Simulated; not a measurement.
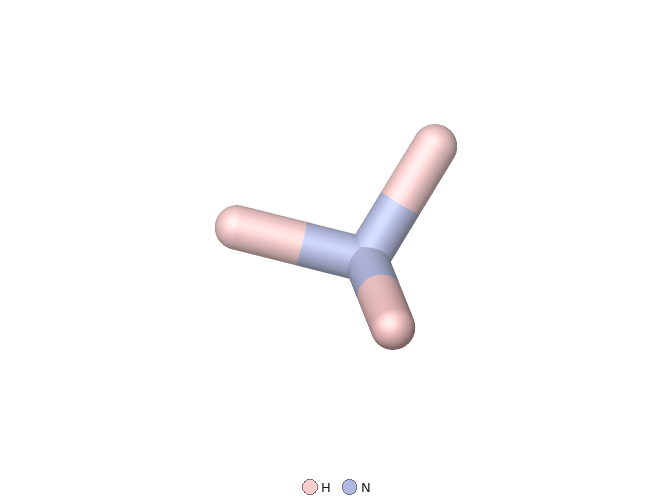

A stick model of a molecule.

Which formula does it have?

Answer. NH3, 4 atoms: 1 nitrogen and 3 hydrogen.

How many bonds of each kind are drawn?

Answer. 3 N–H. Sticks follow a distance rule.

How many sets of symmetry-equivalent atoms are there?

Answer. 2: 3 H, 1 N.

The parts below concern this one geometry. Atoms keep their numbers from picture to picture. The geometry was computed by an optimisation with PBE0-D4/def2-TZVP.

### Shape

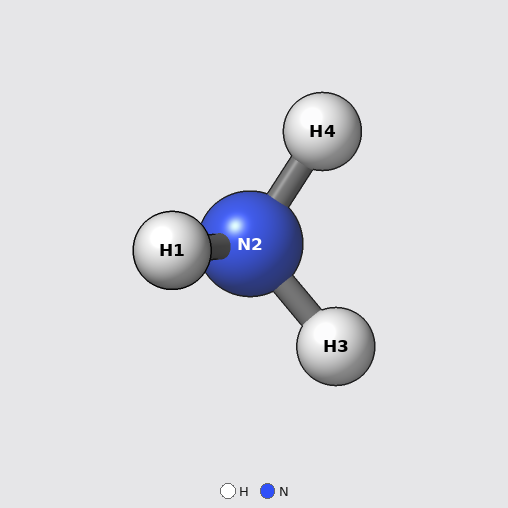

The atoms are numbered.

What are the angles H1–N2–H3?

```
   angle  degrees
H1–N2–H3    107.1
```

### Electronic properties

Properties computed with RKS PBE0-D4/def2-TZVPP.

What does the calculation give?

- HOMO energy (Kohn–Sham orbital): −7.58 eV
- LUMO energy (Kohn–Sham orbital): 1.03 eV
- HOMO–LUMO gap: 8.61 eV

### Thermal motion

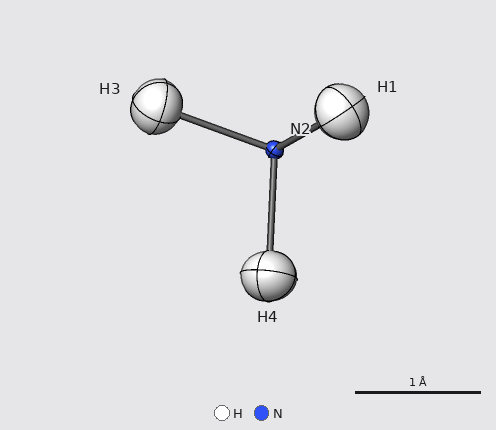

Displacement ellipsoids at the 50 % level, enlarged 2 times, from the internal vibrations of the free molecule (harmonic, no overall translation or rotation; no half-axis is drawn under 0.075 Å). Vibrations computed with RKS PBE0-D4/def2-TZVP. Temperature: 0 K (zero-point motion alone).

List U_eq and the three principal root-mean-square amplitudes for each kind of atom.

```json
{"atom": "H1, H3, H4", "U_eq (Å²)": "0.0051", "rms amplitudes (Å)": "0.066, 0.073, 0.074"}
{"atom": "N2", "U_eq (Å²)": "0.00011", "rms amplitudes (Å)": "0.008, 0.008, 0.014"}
```

### Charges

The questions are on Mulliken charges. Properties computed with RKS PBE0-D4/def2-TZVP.

Give the Mulliken charges atom by atom.

| atom | value (e) |
| --- | --- |
| H1 | 0.23 |
| N2 | −0.70 |
| H3 | 0.23 |
| H4 | 0.23 |

Mulliken values depend strongly on the basis set and can even reverse the polarity of a bond.

Wall-clock times with 4 atoms in the input: PBE0-D4/def2-TZVPP, 0.2 s; PBE0-D4/def2-TZVP relaxation, 0.8 s; PBE0-D4/def2-TZVP vibrational analysis, 2.5 s. They ran on 4 threads of Arm Neoverse V1. Launch command: `dft run in.yaml --threads 4 --pin off --events-out ev --progress --plain --max-ram 9574MiB`. The times give a sense of scale, and aren't a controlled comparison. The hosts were shared, and the program was a development build.
